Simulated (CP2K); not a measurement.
# MNDO run of C2H4O (acetaldehyde)

Aim: the energy change on altering one bond length of C2H4O (acetaldehyde) at MNDO, from 2 runs. 

Program for the calculation: CP2K 2026.2.

2 further runs of the same task are left out: 1 that didn't finish, 1 set aside as unsound or not needed.

## (1) The molecule

C2H4O has 7 atoms, charge 0, and is taken as a singlet. SMILES: `CC=O`. Geometry: relaxed at GFN2-xTB.

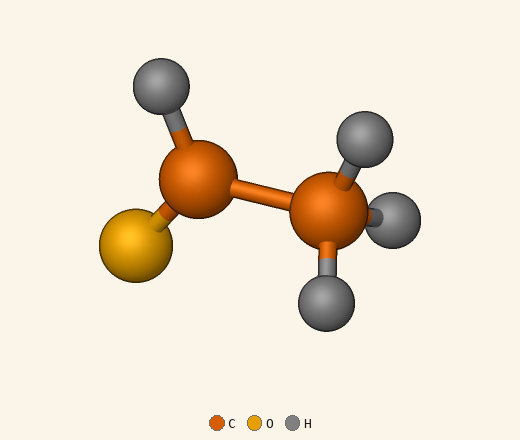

The structure, seen from a chosen angle (carbon orange, oxygen amber, hydrogen grey).

## (2) Energy and forces at MNDO

molecule.inp reads:

```
&GLOBAL
 PROJECT molecule
 RUN_TYPE ENERGY_FORCE
 PRINT_LEVEL MEDIUM
&END GLOBAL
&FORCE_EVAL
 METHOD Quickstep
 &DFT
  CHARGE 0
  MULTIPLICITY 1
  # Quickstep
  &QS
   METHOD MNDO
   EPS_DEFAULT 1.0E-10
   &SE
    &COULOMB
     CUTOFF [angstrom] 50
     RC_RANGE [angstrom] 0
    &END COULOMB
    &EXCHANGE
     CUTOFF [angstrom] 50
     RC_RANGE [angstrom] 0
    &END EXCHANGE
   &END SE
  &END QS
  &POISSON
   PERIODIC NONE
   POISSON_SOLVER ANALYTIC
  &END POISSON
  &SCF
   SCF_GUESS ATOMIC
   EPS_SCF 1.0E-07
   MAX_SCF 50
   &OT ON
    MINIMIZER CG
    PRECONDITIONER FULL_ALL
   &END OT
   &OUTER_SCF
    EPS_SCF 1.0E-07
    MAX_SCF 10
   &END OUTER_SCF
  &END SCF
  &PRINT
   &MOMENTS
    PERIODIC F
    REFERENCE COM
    MAX_MOMENT 1
   &END MOMENTS
   &MO_CUBES
    NLUMO 3
    NHOMO -1
    WRITE_CUBE F
   &END MO_CUBES
   &HIRSHFELD OFF
   &END HIRSHFELD
  &END PRINT
 &END DFT
 &SUBSYS
  # box in angstrom
  &CELL
   ABC [angstrom] 10.6 10.5 10.5
   PERIODIC NONE
  &END CELL
  &COORD
   C     -0.508020     0.328100    -0.228290
   C      0.673160    -0.419700     0.312500
   O      1.208210    -1.341800    -0.233890
   H     -1.346990    -0.359890    -0.325590
   H     -0.276690     0.690390    -1.228750
   H     -0.789060     1.158230     0.410870
   H      1.039390    -0.055330     1.293150
  &END COORD
  &TOPOLOGY
   &CENTER_COORDINATES
   &END CENTER_COORDINATES
  &END TOPOLOGY
 &END SUBSYS
 &PRINT
  &FORCES ON
  &END FORCES
 &END PRINT
&END FORCE_EVAL
```

Command:

```bash
$ OMP_NUM_THREADS=1 cp2k.psmp -i molecule.inp > molecule.out 2>&1
```

The program printed:

```text
CP2K| version string:                                       CP2K version 2026.2
[...]
 GLOBAL| Method name                                                        CP2K
[...]
 GLOBAL| Run type                                                   ENERGY_FORCE
[...]
                             - Atoms:                                          7
[...]
                             - Spherical basis functions:                     16
[...]
 Number of electrons:                                                         18
[...]
     1 OT CG       0.15E+00    0.0     0.46300733       -19.4853014491 -1.95E+01
[...]
     5 OT CG       0.45E+00    0.0     0.00000004       -23.3239324441 -6.22E-13
  *** SCF run converged in     5 steps ***
  Core-core repulsion energy [eV]:                            908.11927141983608
  Core Hamiltonian energy [eV]:                             -1003.95659292064886
  Two-electron integral energy [eV]:                        -1077.67831456163731
  Electronic energy [eV]:                                   -1542.79575020146740
  Total energy [eV]:                                         -634.67647878163132
  Atomic reference energy [eV]:                               632.93595237273178
  Heat of formation [kcal/mol]:                               -40.13749568519855
[...]
 SE_DIPOLE| Moment [Debye]          1.17330741      -1.72820202      -0.81180072
 SE_DIPOLE| Derivative [a.u.]       0.00000000       0.00000000       0.00000000
 *** WARNING in qs_scf_post_se.F:140 :: Printing of MO cube files not ***
 *** implemented for Semi-Empirical method.                           ***
 ENERGY| Total FORCE_EVAL ( QS ) energy [hartree]            -23.323932444130865
 FORCES| Atomic forces [hartree/bohr]
 FORCES|   Atom     x               y               z               |f|
 FORCES|      1  1.82686255E-03 -6.50475607E-03 -4.70062447E-03   8.23074412E-03
 FORCES|      2 -1.04468985E-02  3.43426833E-02  3.23586530E-02   4.83284596E-02
 FORCES|      3  2.72855557E-02 -4.66254730E-02 -2.73687741E-02   6.05597728E-02
 FORCES|      4 -1.67690826E-02 -7.96342887E-03  3.26818420E-04   1.85667752E-02
 FORCES|      5  1.71400954E-03  1.06373152E-02 -1.52508426E-02   1.86729351E-02
 FORCES|      6 -4.61252365E-03  1.33601414E-02  9.51799792E-03   1.70399835E-02
 FORCES|      7  1.00207696E-03  2.75351809E-03  5.11677188E-03   5.89638657E-03
 FORCES| Sum     0.00000000E+00 -1.11022302E-16  2.49800181E-16
 FORCES| Total atomic force                                       2.73360717E-16
[...]
```

It took 1.3 s on 1 thread of Intel Xeon 6975P-C (Granite Rapids), shared host; peak memory 0.18 GiB.

## (3) The distorted shape

run.inp reads:

```
&GLOBAL
   PROJECT run
   RUN_TYPE ENERGY_FORCE
   PRINT_LEVEL MEDIUM
&END GLOBAL

&FORCE_EVAL
   METHOD QUICKSTEP
   &DFT
      &QS
         METHOD MNDO
         EPS_DEFAULT 1.0E-10
         &SE
            &COULOMB
               CUTOFF [angstrom] 50
               RC_RANGE [angstrom] 0
            &END COULOMB
            &EXCHANGE
               CUTOFF [angstrom] 50
               RC_RANGE [angstrom] 0
            &END EXCHANGE
         &END SE
      &END QS
      &POISSON
         PERIODIC NONE
         POISSON_SOLVER ANALYTIC
      &END POISSON
      &SCF
         SCF_GUESS ATOMIC
         EPS_SCF 1.0E-07
         MAX_SCF 50
         &OT
            MINIMIZER CG
            PRECONDITIONER FULL_ALL
         &END OT
         &OUTER_SCF
            EPS_SCF 1.0E-07
            MAX_SCF 10
         &END OUTER_SCF
      &END SCF
      &PRINT
         &MOMENTS
            PERIODIC F
            REFERENCE COM
            MAX_MOMENT 1
         &END MOMENTS
         &MO_CUBES
            NLUMO 3
            NHOMO -1
            WRITE_CUBE F
         &END MO_CUBES
         &HIRSHFELD OFF
         &END HIRSHFELD
      &END PRINT
   &END DFT
   &SUBSYS
      &CELL
         ABC 10.6 10.5 10.5
         PERIODIC NONE
      &END CELL
      &COORD
         C     -0.424106     0.396913    -0.218558
         C      0.757074    -0.350887     0.322232
         O      1.292124    -1.272987    -0.224158
         H     -1.346990    -0.359890    -0.325590
         H     -0.192776     0.759203    -1.219018
         H     -0.705146     1.227043     0.420602
         H      1.123304     0.013483     1.302882
      &END COORD
      &TOPOLOGY
         &CENTER_COORDINATES
         &END CENTER_COORDINATES
      &END TOPOLOGY
   &END SUBSYS
   &PRINT
      &FORCES ON
      &END FORCES
   &END PRINT
&END FORCE_EVAL
```

Command:

```bash
$ OMP_NUM_THREADS=1 cp2k.psmp run.inp > run.out
```

The program printed:

```text
CP2K| version string:                                       CP2K version 2026.2
[...]
 GLOBAL| Method name                                                        CP2K
[...]
 GLOBAL| Run type                                                   ENERGY_FORCE
[...]
                             - Atoms:                                          7
[...]
                             - Spherical basis functions:                     16
[...]
 Number of electrons:                                                         18
[...]
     1 OT CG       0.15E+00    0.0     0.44560926       -19.5511330015 -1.96E+01
[...]
     5 OT CG       0.49E+00    0.0     0.00000004       -23.3198799968 -5.12E-13
  *** SCF run converged in     5 steps ***
  Core-core repulsion energy [eV]:                            903.23878173220078
  Core Hamiltonian energy [eV]:                             -1002.89396119445553
  Two-electron integral energy [eV]:                        -1069.82205323852713
  Electronic energy [eV]:                                   -1537.80498781371898
  Total energy [eV]:                                         -634.56620608151820
  Atomic reference energy [eV]:                               632.93595237273178
  Heat of formation [kcal/mol]:                               -37.59454660820948
[...]
 SE_DIPOLE| Moment [Debye]          1.15832677      -1.74732813      -0.81316310
 SE_DIPOLE| Derivative [a.u.]       0.00000000       0.00000000       0.00000000
 *** WARNING in qs_scf_post_se.F:140 :: Printing of MO cube files not ***
 *** implemented for Semi-Empirical method.                           ***
 ENERGY| Total FORCE_EVAL ( QS ) energy [hartree]            -23.319879996791322
 FORCES| Atomic forces [hartree/bohr]
 FORCES|   Atom     x               y               z               |f|
 FORCES|      1 -4.27748817E-02 -4.36228462E-02 -9.64306062E-03   6.18516922E-02
 FORCES|      2 -1.50776089E-02  3.40463821E-02  3.11414813E-02   4.85415522E-02
 FORCES|      3  2.71600275E-02 -4.65307593E-02 -2.74492525E-02   6.04668514E-02
 FORCES|      4  3.75543778E-02  3.53163110E-02  6.34875352E-03   5.19411184E-02
 FORCES|      5 -1.21984209E-03  7.93477199E-03 -1.36324832E-02   1.58206580E-02
 FORCES|      6 -6.58805945E-03  9.99110756E-03  8.21326727E-03   1.45149067E-02
 FORCES|      7  9.45986848E-04  2.86503273E-03  5.02129417E-03   5.85804565E-03
 FORCES| Sum    -4.02455846E-16  3.60822483E-16 -1.66533454E-16
 FORCES| Total atomic force                                       5.65594346E-16
[...]
```

It took 1.3 s on 1 thread of Intel Xeon 6975P-C (Granite Rapids), shared host; peak memory 0.18 GiB.

## (4) What came out

At MNDO:

| quantity | value |
| --- | --- |
| first shape: total energy | -23.32393 Eh |
| first shape: dipole moment | 2.24 D |
| first shape: heat of formation at this unrelaxed shape | -40.1 kcal/mol |
| first shape: largest force on an atom | 3.114 eV/Å |
| distorted shape: total energy | -23.31988 Eh |
| distorted shape: dipole moment | 2.25 D |
| distorted shape: heat of formation at this unrelaxed shape | -37.6 kcal/mol |
| distorted shape: largest force on an atom | 3.181 eV/Å |
| energy change with the C1–H4 bond stretched from 1.089 to 1.198 Å | 0.110 eV |

With the C1–H4 bond stretched from 1.089 to 1.198 Å the energy rises by 0.11 eV (10.6 kJ/mol). The first shape isn't relaxed at this level, so the change isn't measured from a minimum. The largest force (first shape) is 3.11 eV/Å: the shape isn't a stationary point for this species at this level.
